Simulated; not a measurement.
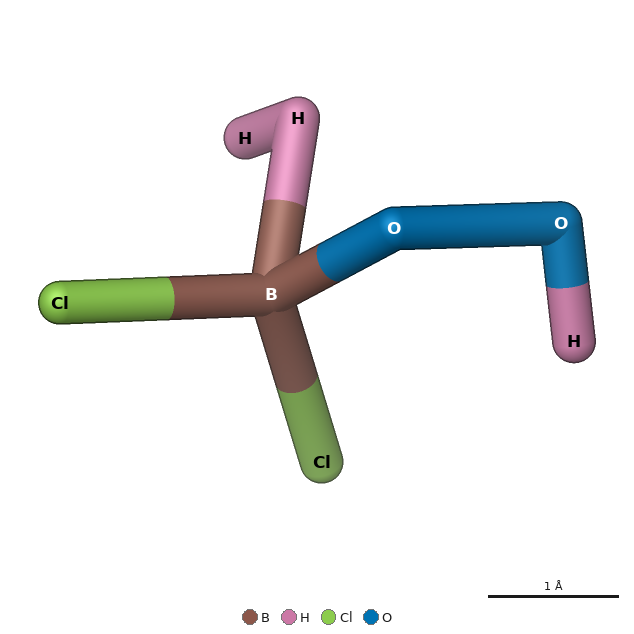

The structure as it stands in the input.

The calculation was set up as follows.

```yaml
crystal:
  periodic: [false, false, false]
  atoms:
    - {symbol: B, position_ang: [0.073187, -0.581312, 0.129460]}
    - {symbol: H, position_ang: [-1.370019, -0.401138, -0.416853]}
    - {symbol: Cl, position_ang: [0.989915, -0.760953, -1.407695]}
    - {symbol: Cl, position_ang: [-0.151727, -2.069220, 1.108851]}
    - {symbol: H, position_ang: [-1.198309, 0.073107, 0.086357]}
    - {symbol: O, position_ang: [0.181838, 0.550408, 0.889868]}
    - {symbol: O, position_ang: [0.349920, 1.718208, 0.052142]}
    - {symbol: H, position_ang: [1.125194, 1.470899, -0.442230]}
basis:
  gaussian: {orbitals: def2-TZVP}
hamiltonian: {xc: pbe0, dispersion: d4}
relax: {f_tol: 0.005, max_steps: 200}
```

Result (its end):

```
mean field -29853.89378929 eV, -1097.1103610604 hartree, gradient 1.6e-5 eV, S^2 0.000000; 1 other end points of the search recorded, 0 dependent functions left out
the calculation of the forces begins
reference -29853.89381977 eV, -1097.1103621806 hartree; 29, 29 occupied and 156, 156 virtual orbitals, 1139 factors
Total energy: -29854.04089836 eV, -1097.1157672191 hartree
Atom 0 at     0.803576    -0.940579     0.250386 Å, force     0.000570     0.000613    -0.000445 eV/Å
Atom 1 at    -2.559870     0.176132    -0.437622 Å, force    -0.000054    -0.000027     0.000027 eV/Å
Atom 2 at     0.908581    -1.288758    -1.446651 Å, force    -0.000259     0.000184    -0.001217 eV/Å
Atom 3 at     0.827394    -2.201321     1.456974 Å, force    -0.000211    -0.001974     0.001876 eV/Å
Atom 4 at    -1.950387     0.516966    -0.702260 Å, force     0.000047     0.000033    -0.000033 eV/Å
Atom 5 at     0.701692     0.309661     0.761682 Å, force    -0.000044     0.001052     0.000064 eV/Å
Atom 6 at     0.677695     1.329322    -0.230225 Å, force     0.000410     0.000067    -0.000664 eV/Å
Atom 7 at     0.591318     2.098575     0.347616 Å, force    -0.000460     0.000052     0.000391 eV/Å
Dipole moment:    -0.025991     0.387453     0.108684 e Å
```

The PBE0-D4/def2-TZVP run behind this (8 atoms in its input) needed 3.7 min of wall time on 4 threads (processor not recorded). The program was a development build.
